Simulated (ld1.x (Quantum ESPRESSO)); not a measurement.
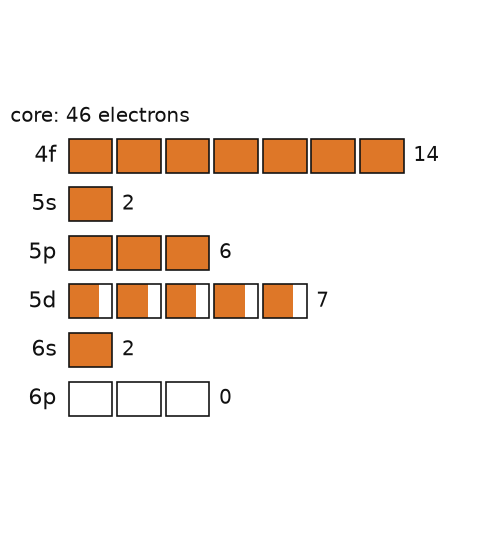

*The valence shells of the reference configuration: a box for each of the 2l + 1 orbitals, shaded by the share of the shell that is filled, with the electron count at the right.*

**Run report: Ir, pseudopotential generation (part 1 of 2)**

Iridium (Ir, Z = 77), core [Kr] 4d10, reference valence 4f14 5s2 5p6 5d7 6s2 6p0, valence charge 31. Computed at this level: ultrasoft potential, PBEsol, non-relativistic, made with ld1.x (Quantum ESPRESSO) 7.5.

The input:
```
 &input
   title='Ir', zed=77., rel=0, dft='PBESOL', iswitch=3,
   config='[Xe] 4f14 5d7 6s2 6p0',
   nld=4, rlderiv=2.25, eminld=-8.0, emaxld=5.0, deld=0.04
 /
 &inputp
   pseudotype=3, tm=.true., lloc=-2, rcloc=1.85,
   nlcc=.true.,
   file_pseudopw='Ir.UPF', file_wfcaegen='ae.wfc', file_wfcncgen='nc.wfc', file_beta='beta', file_chi='chi', file_wfcusgen='us.wfc'
 /
8
5S  1  0   2.00   0.00  1.50  1.60  0.0
6S  2  0   2.00   0.00  1.50  1.60  0.0
5P  2  1   6.00   0.00  1.90  2.05  0.0
6P  3  1   0.00   0.00  1.90  2.05  0.0
5D  3  2   7.00   0.00  1.50  1.60  0.0
5D  3  2   0.00  -0.25  1.50  1.60  0.0
4F  4  3  14.00   0.00  0.40  0.45  0.0
4F  4  3   0.00  -0.40  0.40  0.45  0.0
 &test
   configts(1)='4f14 5s2 5p6 5d7 6s2 6p0'
 /
```

Input of the test run:
```
 &input
   title='Ir', zed=77., rel=0, dft='PBESOL', iswitch=2,
   config='[Xe] 4f14 5d7 6s2 6p0'
 /
 &test
   file_pseudo='Ir.UPF', nconf=8,
   configts(1)='4f14 5s2 5p6 5d7 6s2 6p0',
   configts(2)='4f14 5s2 5p6 5d7 6s1 6p0',
   configts(3)='4f14 5s2 5p6 5d7 6s0 6p0',
   configts(4)='4f14 5s2 5p6 5d6 6s0 6p0',
   configts(5)='4f14 5s2 5p6 5d7 6s0 6p1',
   configts(6)='4f14 5s2 5p5 5d7 6s2 6p0',
   configts(7)='4f14 5s2 5p6 5d7 6s1 6p1',
   configts(8)='4f14 5s2 5p6 5d8 6s0 6p0'
 /
```

Hardware: 1 CPU thread, shared host.

Command:
```bash
ld1.x < Ir.in > Ir.out
```

Output:
```
     Program LD1 v.7.5
     --------------------------- All-electron run ----------------------------

     Ir

     atomic number is 77.00
     dft =PBESOL   lsd =0 sic =0 latt =0  beta=0.20 tr2=1.0E-14
     Exchange-correlation= PBESOL
                           (   1   4  10   8   0   0   0)
     mesh =1277 r(mesh) = 100.10249 a.u. xmin = -7.00 dx = 0.01250
     1 Ry =  13.60569312 eV

     n l     nl                  e(Ry)          e(Ha)          e(eV)
     1 0     1S 1( 2.00)     -5089.5678     -2544.7839    -69247.0974
     2 0     2S 1( 2.00)      -844.5644      -422.2822    -11490.8843
     2 1     2P 1( 6.00)      -811.1155      -405.5578    -11035.7892
     3 0     3S 1( 2.00)      -195.8990       -97.9495     -2665.3413
     3 1     3P 1( 6.00)      -180.2196       -90.1098     -2452.0125
     4 0     4S 1( 2.00)       -40.6300       -20.3150      -552.7993
     4 1     4P 1( 6.00)       -33.9518       -16.9759      -461.9383
     3 2     3D 1(10.00)      -150.9501       -75.4750     -2053.7801
     5 0     5S 1( 2.00)        -5.8054        -2.9027       -78.9862
     5 1     5P 1( 6.00)        -3.7537        -1.8768       -51.0715
     4 2     4D 1(10.00)       -21.7088       -10.8544      -295.3639
     4 3     4F 1(14.00)        -5.4539        -2.7269       -74.2035
     5 2     5D 1( 7.00)        -0.6581        -0.3290        -8.9537
     6 0     6S 1( 2.00)        -0.3760        -0.1880        -5.1160
     6 1     6P 1( 0.00)        -0.1021        -0.0510        -1.3886

     final scf error:  2.4E-15 reached in  31 iterations

     Etot =  -33611.067917 Ry,  -16805.533958 Ha, -457301.875609 eV

     Ekin =   33601.846991 Ry,   16800.923496 Ha,  457176.418526 eV
     Encl =  -80047.997185 Ry,  -40023.998592 Ha,-1089108.484807 eV
     Eh   =   13481.416194 Ry,    6740.708097 Ha,  183424.011604 eV
     Exc  =    -646.333917 Ry,    -323.166959 Ha,   -8793.820931 eV

     normalization and overlap integrals

     s(1S/1S) =  1.000000  <r> =   0.0197  <r2> =    0.0005  r(max) =   0.0130
     s(2S/2S) =  1.000000  <r> =   0.0829  <r2> =    0.0081  r(max) =   0.0711
     s(2P/2P) =  1.000000  <r> =   0.0701  <r2> =    0.0060  r(max) =   0.0554
     s(3S/3S) =  1.000000  <r> =   0.2099  <r2> =    0.0502  r(max) =   0.1957
     s(3P/3P) =  1.000000  <r> =   0.2001  <r2> =    0.0463  r(max) =   0.1838
     s(4S/4S) =  1.000000  <r> =   0.4646  <r2> =    0.2432  r(max) =   0.4355
     s(4P/4P) =  1.000000  <r> =   0.4698  <r2> =    0.2506  r(max) =   0.4355
     s(3D/3D) =  1.000000  <r> =   0.1750  <r2> =    0.0358  r(max) =   0.1432
     s(5S/5S) =  1.000000  <r> =   1.0773  <r2> =    1.3026  r(max) =   0.9814
     s(5P/5P) =  1.000000  <r> =   1.1787  <r2> =    1.5725  r(max) =   1.0447
     s(4D/4D) =  1.000000  <r> =   0.4809  <r2> =    0.2672  r(max) =   0.4301
     s(4F/4F) =  1.000000  <r> =   0.5213  <r2> =    0.3309  r(max) =   0.3891
     s(5D/5D) =  1.000000  <r> =   1.6629  <r2> =    3.3048  r(max) =   1.2760
     s(6S/6S) =  1.000000  <r> =   3.2587  <r2> =   12.1694  r(max) =   2.7012
     s(6P/6P) =  1.000000  <r> =   4.6481  <r2> =   25.5959  r(max) =   3.5562

     ------------------------ End of All-electron run ------------------------

     --------------------- Generating US pseudopotential ---------------------

      Generating local potential from pseudized AE potential:
      Matching radius rcloc =   1.8500
      Enforcing V''(0)=0 (lloc=-2)

      Local pseudo, rcloc= 1.833 Estimated cut-off energy=     9.68 Ry

      Computing core charge for nlcc:

       r > 0.28 : true rho core
       r < 0.28 : rho core = a sin(br)/r    a= 217.32  b=   8.00

      Integrated core pseudo-charge :  25.56

      Wfc   5S  rcut= 1.501  Using Troullier-Martins method
      Wfc-us  5S rcutus= 1.618  Estimated cut-off energy=    20.83 Ry

      Wfc   6S  rcut= 1.501  Using Troullier-Martins method
      Wfc-us  6S rcutus= 1.618  Estimated cut-off energy=    40.97 Ry

      Wfc   5P  rcut= 1.880  Using Troullier-Martins method
      Wfc-us  5P rcutus= 2.026  Estimated cut-off energy=    21.25 Ry

      Wfc   6P  rcut= 1.880  Using Troullier-Martins method
      Wfc-us  6P rcutus= 2.026  Estimated cut-off energy=    39.55 Ry

      Wfc   5D  rcut= 1.501  Using Troullier-Martins method
      Wfc-us  5D rcutus= 1.618  Estimated cut-off energy=    43.61 Ry

      Wfc   5D  rcut= 1.501  Using Troullier-Martins method
      Wfc-us  5D rcutus= 1.618  Estimated cut-off energy=    44.70 Ry

      Wfc   4F  rcut= 0.399  Using Troullier-Martins method
      Wfc-us  4F rcutus= 0.452  Estimated cut-off energy=   752.45 Ry

      Wfc   4F  rcut= 0.399  Using Troullier-Martins method
      Wfc-us  4F rcutus= 0.452  Estimated cut-off energy=   766.23 Ry

     ------------------- End of pseudopotential generation -------------------

     --------------------------- All-electron run ----------------------------

     Ir

     atomic number is 77.00
     dft =PBESOL   lsd =0 sic =0 latt =0  beta=0.20 tr2=1.0E-14
     Exchange-correlation= PBESOL
                           (   1   4  10   8   0   0   0)
     mesh =1277 r(mesh) = 100.10249 a.u. xmin = -7.00 dx = 0.01250
     1 Ry =  13.60569312 eV

     n l     nl                  e(Ry)          e(Ha)          e(eV)
     1 0     1S 1( 2.00)     -5089.5678     -2544.7839    -69247.0974
     2 0     2S 1( 2.00)      -844.5644      -422.2822    -11490.8843
     2 1     2P 1( 6.00)      -811.1155      -405.5578    -11035.7892
     3 0     3S 1( 2.00)      -195.8990       -97.9495     -2665.3413
     3 1     3P 1( 6.00)      -180.2196       -90.1098     -2452.0125
     4 0     4S 1( 2.00)       -40.6300       -20.3150      -552.7993
     4 1     4P 1( 6.00)       -33.9518       -16.9759      -461.9383
     3 2     3D 1(10.00)      -150.9501       -75.4750     -2053.7801
     5 0     5S 1( 2.00)        -5.8054        -2.9027       -78.9862
     5 1     5P 1( 6.00)        -3.7537        -1.8768       -51.0715
     4 2     4D 1(10.00)       -21.7088       -10.8544      -295.3639
     4 3     4F 1(14.00)        -5.4539        -2.7269       -74.2035
     5 2     5D 1( 7.00)        -0.6581        -0.3290        -8.9537
     6 0     6S 1( 2.00)        -0.3760        -0.1880        -5.1160
     6 1     6P 1( 0.00)        -0.1021        -0.0510        -1.3886

     final scf error:  2.4E-15 reached in  31 iterations

     Etot =  -33611.067917 Ry,  -16805.533958 Ha, -457301.875609 eV

     Ekin =   33601.846991 Ry,   16800.923496 Ha,  457176.418526 eV
     Encl =  -80047.997185 Ry,  -40023.998592 Ha,-1089108.484807 eV
     Eh   =   13481.416194 Ry,    6740.708097 Ha,  183424.011604 eV
     Exc  =    -646.333917 Ry,    -323.166959 Ha,   -8793.820931 eV

     normalization and overlap integrals

     s(1S/1S) =  1.000000  <r> =   0.0197  <r2> =    0.0005  r(max) =   0.0130
     s(2S/2S) =  1.000000  <r> =   0.0829  <r2> =    0.0081  r(max) =   0.0711
     s(2P/2P) =  1.000000  <r> =   0.0701  <r2> =    0.0060  r(max) =   0.0554
     s(3S/3S) =  1.000000  <r> =   0.2099  <r2> =    0.0502  r(max) =   0.1957
     s(3P/3P) =  1.000000  <r> =   0.2001  <r2> =    0.0463  r(max) =   0.1838
     s(4S/4S) =  1.000000  <r> =   0.4646  <r2> =    0.2432  r(max) =   0.4355
     s(4P/4P) =  1.000000  <r> =   0.4698  <r2> =    0.2506  r(max) =   0.4355
     s(3D/3D) =  1.000000  <r> =   0.1750  <r2> =    0.0358  r(max) =   0.1432
     s(5S/5S) =  1.000000  <r> =   1.0773  <r2> =    1.3026  r(max) =   0.9814
     s(5P/5P) =  1.000000  <r> =   1.1787  <r2> =    1.5725  r(max) =   1.0447
     s(4D/4D) =  1.000000  <r> =   0.4809  <r2> =    0.2672  r(max) =   0.4301
     s(4F/4F) =  1.000000  <r> =   0.5213  <r2> =    0.3309  r(max) =   0.3891
     s(5D/5D) =  1.000000  <r> =   1.6629  <r2> =    3.3048  r(max) =   1.2760
     s(6S/6S) =  1.000000  <r> =   3.2587  <r2> =   12.1694  r(max) =   2.7012
     s(6P/6P) =  1.000000  <r> =   4.6481  <r2> =   25.5959  r(max) =   3.5562

     ------------------------ End of All-electron run ------------------------

     Computing logarithmic derivative in   2.25345

       Warning: n=4, l=3 expected 0 nodes, found 1
       Setting wfc to zero for this iteration
       (This warning will only be printed once per wavefunction)

       Warning: n=3, l=1 expected 1 nodes, found 2
       Setting wfc to zero for this iteration
       (This warning will only be printed once per wavefunction)

       Zero norm: self consistency problem; state:  6 (l=  1, j=0.0)
     Computing logarithmic derivative in   2.25345
     Computing the partial wave expansion
     R is outside the sphere for l=    0 j= 0.00
     R is outside the sphere for l=    0 j= 0.00
     R is outside the sphere for l=    1 j= 0.00
     R is outside the sphere for l=    1 j= 0.00
     R is outside the sphere for l=    2 j= 0.00
     R is outside the sphere for l=    2 j= 0.00
     R is outside the sphere for l=    3 j= 0.00
     R is outside the sphere for l=    3 j= 0.00

     ---------------------- Testing the pseudopotential ----------------------

     Ir

     atomic number is 77.00   valence charge is 31.00
     dft =PBESOL   lsd =0 sic =0 latt =0  beta=0.20 tr2=1.0E-14
     mesh =1277 r(mesh) = 100.10249 xmin = -7.00 dx = 0.01250

     n l     nl             e AE (Ry)        e PS (Ry)    De AE-PS (Ry)
     4 3     4F   1(14.00)       -5.45386       -5.64853        0.19468  !
     1 0     5S   1( 2.00)       -5.80538       -5.94914        0.14376  !
     2 1     5P   1( 6.00)       -3.75368       -3.89426        0.14058  !
     3 2     5D   1( 7.00)       -0.65809       -0.78457        0.12649  !
     2 0     6S   1( 2.00)       -0.37602       -0.30909       -0.06693  !
     3 1     6P   1( 0.00)       -0.10206       -0.10206        0.00000

     eps = 3.3E-15  iter = 25

     Etot =  -33611.067917 Ry,  -16805.533958 Ha, -457301.875609 eV
     Etotps = -1112.661176 Ry,    -556.330588 Ha,  -15138.526510 eV

     Ekin =    1080.686370 Ry,     540.343185 Ha,   14703.487108 eV
     Encl =   -1833.523621 Ry,    -916.761810 Ha,  -24946.359717 eV
     Ehrt =     884.254386 Ry,     442.127193 Ha,   12030.893818 eV
     Ecxc =    -221.936139 Ry,    -110.968070 Ha,   -3019.595001 eV
     (Ecc =    -119.906574 Ry,     -59.953287 Ha,   -1631.412052 eV)
     Epseu=   -1022.142172 Ry,    -511.071086 Ha,  -13906.952719 eV

     ---------------------- End of pseudopotential test ----------------------
```

Output of the test run (extracts):
```
     ---------------------- Testing the pseudopotential ----------------------

     Ir

     atomic number is 77.00   valence charge is 31.00
     dft =PBESOL   lsd =0 sic =0 latt =0  beta=0.20 tr2=1.0E-14
     mesh =1277 r(mesh) = 100.10249 xmin = -7.00 dx = 0.01250

     n l     nl             e AE (Ry)        e PS (Ry)    De AE-PS (Ry)
     4 3     4F   1(14.00)       -5.45386       -5.64853        0.19468  !
     1 0     5S   1( 2.00)       -5.80538       -5.94914        0.14376  !
     2 1     5P   1( 6.00)       -3.75368       -3.89426        0.14058  !
     3 2     5D   1( 7.00)       -0.65809       -0.78457        0.12649  !
     2 0     6S   1( 2.00)       -0.37602       -0.30909       -0.06693  !
     3 1     6P   1( 0.00)       -0.10206       -0.10206        0.00000

     eps = 3.4E-15  iter = 25

     Etot =  -33611.067917 Ry,  -16805.533959 Ha, -457301.875620 eV
     Etotps = -1112.661176 Ry,    -556.330588 Ha,  -15138.526508 eV

     Ekin =    1080.686370 Ry,     540.343185 Ha,   14703.487112 eV
     Encl =   -1833.523621 Ry,    -916.761810 Ha,  -24946.359715 eV
     Ehrt =     884.254386 Ry,     442.127193 Ha,   12030.893816 eV
     Ecxc =    -221.936139 Ry,    -110.968070 Ha,   -3019.595001 eV
     (Ecc =    -119.906574 Ry,     -59.953287 Ha,   -1631.412052 eV)
     Epseu=   -1022.142172 Ry,    -511.071086 Ha,  -13906.952720 eV

     ---------------------- End of pseudopotential test ----------------------

     ---------------------- Testing the pseudopotential ----------------------

     Ir

     atomic number is 77.00   valence charge is 31.00
     dft =PBESOL   lsd =0 sic =0 latt =0  beta=0.20 tr2=1.0E-14
     mesh =1277 r(mesh) = 100.10249 xmin = -7.00 dx = 0.01250

     n l     nl             e AE (Ry)        e PS (Ry)    De AE-PS (Ry)
     4 3     4F   1(14.00)       -6.02121       -6.15758        0.13637  !
     1 0     5S   1( 2.00)       -6.37447       -6.45227        0.07780  !
     2 1     5P   1( 6.00)       -4.32354       -4.39784        0.07430  !
     3 2     5D   1( 7.00)       -1.21962       -1.28455        0.06494  !
     2 0     6S   1( 1.00)       -0.85131       -0.71537       -0.13594  !
     3 1     6P   1( 0.00)       -0.51206       -0.51206        0.00000

     eps = 8.3E-15  iter = 20

     Etot =  -33610.458756 Ry,  -16805.229378 Ha, -457293.587562 eV
     Etotps = -1112.152571 Ry,    -556.076286 Ha,  -15131.606589 eV
     dEtot_ae =       0.609161 Ry
     dEtot_ps =       0.508605 Ry,   Delta E=       0.100556 Ry

     Ekin =    1080.562998 Ry,     540.281499 Ha,   14701.808551 eV
     Encl =   -1817.894570 Ry,    -908.947285 Ha,  -24733.715655 eV
     Ehrt =     868.894431 Ry,     434.447216 Ha,   11821.910989 eV
     Ecxc =    -221.594114 Ry,    -110.797057 Ha,   -3014.941507 eV
     (Ecc =    -119.906574 Ry,     -59.953287 Ha,   -1631.412052 eV)
     Epseu=   -1022.121316 Ry,    -511.060658 Ha,  -13906.668966 eV

     ---------------------- End of pseudopotential test ----------------------

     ---------------------- Testing the pseudopotential ----------------------

     Ir

     atomic number is 77.00   valence charge is 31.00
     dft =PBESOL   lsd =0 sic =0 latt =0  beta=0.20 tr2=1.0E-14
     mesh =1277 r(mesh) = 100.10249 xmin = -7.00 dx = 0.01250

     n l     nl             e AE (Ry)        e PS (Ry)    De AE-PS (Ry)
     4 3     4F   1(14.00)       -6.66487       -6.73772        0.07284  !
     1 0     5S   1( 2.00)       -7.01874       -7.02264        0.00390
     2 1     5P   1( 6.00)       -4.96787       -4.96848        0.00061
     3 2     5D   1( 7.00)       -1.84851       -1.84711       -0.00140
     2 0     6S   1( 0.00)       -1.37035       -1.15327       -0.21708  !
     3 1     6P   1( 0.00)       -0.97436       -0.97436        0.00000

     eps = 7.7E-15  iter = 12

     Etot =  -33609.350917 Ry,  -16804.675459 Ha, -457278.514646 eV
     Etotps = -1111.220124 Ry,    -555.610062 Ha,  -15118.919995 eV
     dEtot_ae =       1.717000 Ry
     dEtot_ps =       1.441052 Ry,   Delta E=       0.275948 Ry

     Ekin =    1080.249386 Ry,     540.124693 Ha,   14697.541646 eV
     Encl =   -1800.153857 Ry,    -900.076929 Ha,  -24492.340957 eV
     Ehrt =     851.958199 Ry,     425.979100 Ha,   11591.481810 eV
     Ecxc =    -221.240075 Ry,    -110.620037 Ha,   -3010.124565 eV
     (Ecc =    -119.906574 Ry,     -59.953287 Ha,   -1631.412052 eV)
     Epseu=   -1022.033777 Ry,    -511.016888 Ha,  -13905.477929 eV

     ---------------------- End of pseudopotential test ----------------------

     ---------------------- Testing the pseudopotential ----------------------

     Ir

     atomic number is 77.00   valence charge is 31.00
     dft =PBESOL   lsd =0 sic =0 latt =0  beta=0.20 tr2=1.0E-14
     mesh =1277 r(mesh) = 100.10249 xmin = -7.00 dx = 0.01250

     n l     nl             e AE (Ry)        e PS (Ry)    De AE-PS (Ry)
     4 3     4F   1(14.00)       -7.72136       -7.79395        0.07259  !
     1 0     5S   1( 2.00)       -8.04451       -8.05466        0.01016  !
     2 1     5P   1( 6.00)       -5.97831       -5.98469        0.00638  !
     3 2     5D   1( 6.00)       -2.78328       -2.78504        0.00175
     2 0     6S   1( 0.00)       -2.06051       -1.77074       -0.28976  !
     3 1     6P   1( 0.00)       -1.59044       -1.59044        0.00000

     eps = 2.5E-15  iter = 13

     Etot =  -33607.042121 Ry,  -16803.521060 Ha, -457247.101869 eV
     Etotps = -1108.911410 Ry,    -554.455705 Ha,  -15087.508346 eV
     dEtot_ae =       4.025796 Ry
     dEtot_ps =       3.749766 Ry,   Delta E=       0.276031 Ry

     Ekin =    1077.285075 Ry,     538.642537 Ha,   14657.210133 eV
     Encl =   -1767.664503 Ry,    -883.832252 Ha,  -24050.300779 eV
     Ehrt =     822.600879 Ry,     411.300440 Ha,   11192.055124 eV
     Ecxc =    -220.266984 Ry,    -110.133492 Ha,   -2996.884992 eV
     (Ecc =    -119.906574 Ry,     -59.953287 Ha,   -1631.412052 eV)
     Epseu=   -1020.865876 Ry,    -510.432938 Ha,  -13889.587833 eV

     ---------------------- End of pseudopotential test ----------------------

     ---------------------- Testing the pseudopotential ----------------------

     Ir

     atomic number is 77.00   valence charge is 31.00
     dft =PBESOL   lsd =0 sic =0 latt =0  beta=0.20 tr2=1.0E-14
     mesh =1277 r(mesh) = 100.10249 xmin = -7.00 dx = 0.01250

     n l     nl             e AE (Ry)        e PS (Ry)    De AE-PS (Ry)
     4 3     4F   1(14.00)       -6.11342       -6.73772        0.62430  !
     1 0     5S   1( 2.00)       -6.46719       -7.02264        0.55546  !
     2 1     5P   1( 6.00)       -4.41602       -4.96848        0.55246  !
     3 2     5D   1( 7.00)       -1.30522       -1.84711        0.54189  !
     2 0     6S   1( 0.00)       -0.90790       -1.15327        0.24537  !
     3 1     6P   1( 1.00)       -0.56214       -0.56214        0.00000

     eps = 7.6E-15  iter = 28

     Etot =  -33610.116205 Ry,  -16805.058103 Ha, -457288.926918 eV
     Etotps = -1111.782264 Ry,    -555.891132 Ha,  -15126.568309 eV
     dEtot_ae =       0.951712 Ry
     dEtot_ps =       0.878911 Ry,   Delta E=       0.072801 Ry

     Ekin =    1079.687244 Ry,     539.843622 Ha,   14689.893309 eV
     Encl =   -1800.153856 Ry,    -900.076928 Ha,  -24492.340936 eV
     Ehrt =     851.958197 Ry,     425.979099 Ha,   11591.481788 eV
     Ecxc =    -221.240075 Ry,    -110.620037 Ha,   -3010.124562 eV
     (Ecc =    -119.906574 Ry,     -59.953287 Ha,   -1631.412052 eV)
     Epseu=   -1022.033775 Ry,    -511.016888 Ha,  -13905.477908 eV

     ---------------------- End of pseudopotential test ----------------------
```

(Continued in part 2.) Outcome of the run: generated, but the overlap operator is not positive, so unusable; the Bessel test doesn't meet the 5p level; the pseudo-atom misses its reference levels by up to 2.65 eV (4f); ld1.x warns of wrong node counts.

Timing: the calculation behind this took 3.8 s (wall time) on one thread (processor not recorded).
